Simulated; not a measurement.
# Simulated STM of H-type MoTe2, 2 layers, 3R stacking, part 3 of 3

Aim: Tersoff-Hamann images and vacuum spectra of H-type MoTe2, 2 layers, 3R stacking.

Plane-wave DFT, r2SCAN-D4, built-in PAW (the session's first sound run).

So far. Step 2 (Relaxation): The lattice constant a goes from 3.550 to 3.548 Å. Step 3 (Band densities for the images): Over the biases and setpoints the corrugation runs from 0.012 to 0.93 Å.

### Step 5. A changed input

This step: plane-wave DFT, r2SCAN-D4, built-in PAW; Tersoff-Hamann images, but for the change named below.

Another changed input: it repeats the earlier run that gave the images with scf.occupations.method from fermi_dirac to gaussian, scf.occupations.width from 0.05 to 0.025, scf.algorithm to direct_min and hamiltonian.xc from r2scan to pbe; its output block differs too.

Contents of input.yaml:

```yaml
crystal:
  lattice:
    - [3.547991312, 0.0, 0.0]
    - [-1.773995656, 3.0726506086, 0.0]
    - [0.0, 0.0, 27.7370638607]
  atoms:
    - { symbol: Te, position: [0.3333333333, 0.6666666667, 0.3064491628] }
    - { symbol: Mo, position: [0.0, 0.0, 0.3710443602] }
    - { symbol: Te, position: [0.3333333333, 0.6666666667, 0.4355813158] }
    - { symbol: Te, position: [0.6666666667, 0.3333333333, 0.5644059047] }
    - { symbol: Mo, position: [0.3333333333, 0.6666666667, 0.6290064812] }
    - { symbol: Te, position: [0.6666666667, 0.3333333333, 0.6935508372] }
kpoints:
  mp_grid: { grid: [18, 18, 1] }
hamiltonian:
  xc: pbe
  dispersion: d4
scf:
  occupations: { method: gaussian, width: 0.025 }
  convergence: { dr2_threshold: 1.0e-09 }
  n_extra_bands: 13
  algorithm: direct_min
efield:
  axis: 3
  dipole_correction: true
  ramp_position: 0.97
  ramp_width: 0.06
output:
  band_densities: [{ e_range: [-2.0, 0] }, { e_range: [0, 2.0] }]
  write_potential: true
  write_density: true
  volumetric_format: npy
```

Started as:

```sh
$ dft run input.yaml --threads 4 --pin off --max-ram 6144MiB --backend cpu --events-out ev --progress --plain --runs-dir out
```

Numbers of over 12 decimals in the logs are rounded to 6 here.

Output:

```text
[...]
Crystal: 6 atoms, lattice volume = 302.382 Å³
Basis set: ecut = 420 eV, 5823 PW (Γ)
Bands: 59, of which v1, the nominal top of the filled ones, is band 46 counted from 1 (45 counted from 0)
Symmetry: 6 space group operations
[...]
k-points: 37 of 324 (time reversal used)
[...]
SCF iter   1: F=—  HF=-37836.339810 eV  |F-HF|=—  |Δ(HF+E_count)|=         —  Δρ=3.34e-3  dr2=7.92e-2  ethr=1.77e-3  p=0.002 e·Å  D=1.10e-3 V/Å  ΔV_dip=-0.03 eV  dr2_dipole=1.22e-6  V_vac-E_F(+/−)=4.32/4.35 eV  ⟨swp⟩=15.4  Hψ=9856  notcnv=1
[...]
SCF iter  11: F=-37836.350232 eV  HF=-37836.350232 eV  |F-HF|=2.91e-11  |Δ(HF+E_count)|=    0.00e0  Δρ=2.41e-9  dr2=1.43e-14  ethr=1.33e-12 (applied; sched 1.00e-12)  p=0.003 e·Å  D=1.79e-3 V/Å  ΔV_dip=-0.05 eV  dr2_dipole=8.38e-16  V_vac-E_F(+/−)=4.33/4.38 eV  ⟨swp⟩=2.0  Hψ=3885  notcnv=0
SCF 1 converged in 11 iterations: F = -37836.350232 eV  dr2 = 1.43e-14
[...]
SCF converged after 11 iterations
Stability not checked: this state was not tested for a lower state beside it, because a direct minimisation reached the state, and no test of it is asked (direct_minimisation; see scf.lower_state_search)
Free energy (F): -37836.350232 eV
[...]
Internal energy: -37836.350232 eV  (E = F + TS)
E sigma→0 (E₀):  -37836.350232 eV
Fermi energy:    4.170469 eV
Dipole field:    D = 0.001787 V/Å  (p = 0.002986 e·Å, saw-weighted, corrected)
Work function:   Φ+ = 4.3290 eV   Φ− = 4.3786 eV
[...]
--- Band table (eV; the first three rows and the last of 37) ---
  k-point 0: bands = [... 42 lower, 2.7463, 2.7463, 3.0747, 3.6700, 6.6543, 6.6543, 6.7379, 6.7379, ... 9 higher]
  k-point 1: bands = [... 42 lower, 2.7290, 2.8623, 3.0859, 3.6607, 6.4686, 6.5471, 6.6827, 6.7109, ... 9 higher]
  k-point 2: bands = [... 42 lower, 2.7148, 2.9783, 3.0961, 3.5994, 6.0907, 6.1307, 6.1675, 6.2822, ... 9 higher]
  k-point 36: bands = [... 42 lower, 1.8707, 1.9482, 3.5932, 3.6484, 4.6714, 4.7143, 5.5011, 5.5283, ... 9 higher]
--- Band densities, each state counted as filled ---
  window                                       electrons  max residual (eV)  cut levels
  e_range: [-2, 0]                              8.993827             2.8e-7           0
  e_range: [0, 2]                               9.913580             4.5e-4           0
```

It took 45 s on 4 threads of Intel Xeon 6975P-C (Granite Rapids), shared host; peak memory 1.6 GiB; 2.9 min of CPU time.

Numbers from this step:

| Item | Value |
| --- | --- |
| gap on the k-mesh | 1.001 eV |
| dipole along the normal | 0.002986 e·Å |
| decay constant at -2 V | 1.247 Å⁻¹ |
| decay constant at +2 V | 0.9690 Å⁻¹ |
| step between the vacuum levels | -0.04956 eV |
| ionisation energy, upper face | 4.829 eV |
| electron affinity, upper face | 3.828 eV |
| ionisation energy, lower face | 4.879 eV |

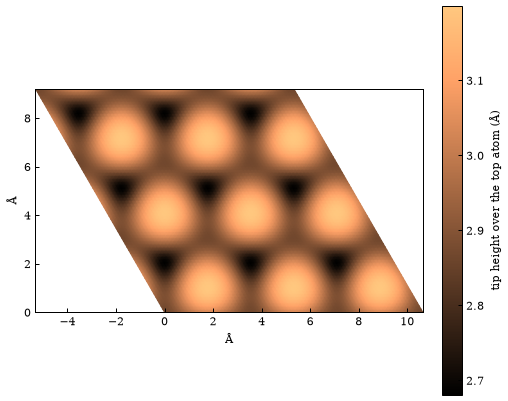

Tip height over the top atom over a1 and a2. Constant current at the density 3.410e-04 e/Å^3, sample bias -2 V. The cell is repeated, with its origin at the lower left corner.

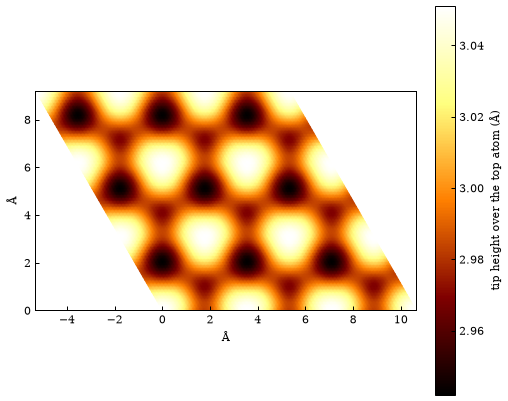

Tip height over the top atom over a1 and a2. Constant current at the density 8.488e-04 e/Å^3, sample bias +2 V. The cell is repeated, with its origin at the lower left corner.

```tsv
quantity	this run	earlier run	difference
dipole along the normal (e·Å)	0.002986	0.003092	-1.1e-4
decay constant at -2 V (Å⁻¹)	1.247	1.286	-0.039
corrugation at -2 V, setpoint from 3 Å (Å)	0.5219	0.4567	0.065
decay constant at +2 V (Å⁻¹)	0.9690	1.024	-0.055
corrugation at +2 V, setpoint from 3 Å (Å)	0.1096	0.1413	-0.032
```

What moves beyond 0.01 in its unit (for the dipole 0.5 % and 5e-5 e·Å, for corrugations under 0.1 Å a tenth of their size): corrugation at -2 V, setpoint from 3 Å (+0.0652 Å), decay constant at +2 V (-0.0551 Å⁻¹), decay constant at -2 V (-0.0393 Å⁻¹), corrugation at +2 V, setpoint from 3 Å (-0.0316 Å) and dipole along the normal (-0.000106 e·Å).

### Step 6. Summary of results

```yaml
filled_states_sample_bias_minus_0p8_v_setpoint_the_mean_density_at_3_a: corrugation 0.93 Å, highest 2.0 Å off the nearest upper atom (Te)
filled_states_sample_bias_minus_0p8_v_setpoint_the_mean_density_at_5_a: corrugation 0.20 Å, highest 2.0 Å off the nearest upper atom (Te)
filled_states_sample_bias_minus_2_v_setpoint_the_mean_density_at_3_a: corrugation 0.46 Å, highest over Te
filled_states_sample_bias_minus_2_v_setpoint_the_mean_density_at_5_a: corrugation 0.085 Å, highest over Te
filled_states_sample_bias_minus_3_v_setpoint_the_mean_density_at_3_a: corrugation 0.57 Å, highest over Te
filled_states_sample_bias_minus_3_v_setpoint_the_mean_density_at_5_a: corrugation 0.12 Å, highest over Te
empty_states_sample_bias_plus_0p8_v_setpoint_the_mean_density_at_3_a: corrugation 0.080 Å, highest 2.0 Å off the nearest upper atom (Te)
empty_states_sample_bias_plus_0p8_v_setpoint_the_mean_density_at_5_a: corrugation 0.027 Å, highest 2.0 Å off the nearest upper atom (Te)
empty_states_sample_bias_plus_2_v_setpoint_the_mean_density_at_3_a: corrugation 0.14 Å, highest 2.0 Å off the nearest upper atom (Te)
empty_states_sample_bias_plus_2_v_setpoint_the_mean_density_at_5_a: corrugation 0.039 Å, highest 2.0 Å off the nearest upper atom (Te)
empty_states_sample_bias_plus_3_v_setpoint_the_mean_density_at_3_a: corrugation 0.081 Å, highest 2.0 Å off the nearest upper atom (Te)
empty_states_sample_bias_plus_3_v_setpoint_the_mean_density_at_5_a: corrugation 0.012 Å, highest 2.0 Å off the nearest upper atom (Te)
```

The bright spots lie over a site between the upper atoms or, by bias and height, over Te in the filled states and over a site between the upper atoms in the empty states, with corrugations from 0.012 to 0.93 Å. Between 3 and 5 Å the density falls as exp(−2κz) with κ from 0.99 to 1.34 Å⁻¹, so the current drops by a factor of 7.2 to 15 per ångström. Biases count from the Fermi level of the run, which lies in the gap, so windows that don't reach a band edge give no image. The Tersoff-Hamann model takes an s-wave tip and leaves out forces between tip and sample. Spin-orbit coupling is left out, which matters for the bands of elements this heavy.

[Logs are printed without paths, hosts, clocks, repeated set-up lines and the standing remarks that a program may print on its own settings, such as how far it seeks lower states.]

[Hosts, paths, dates, database ids (printed as entryN), source tags and the programs' standing remarks are cut or masked in the printed files.]
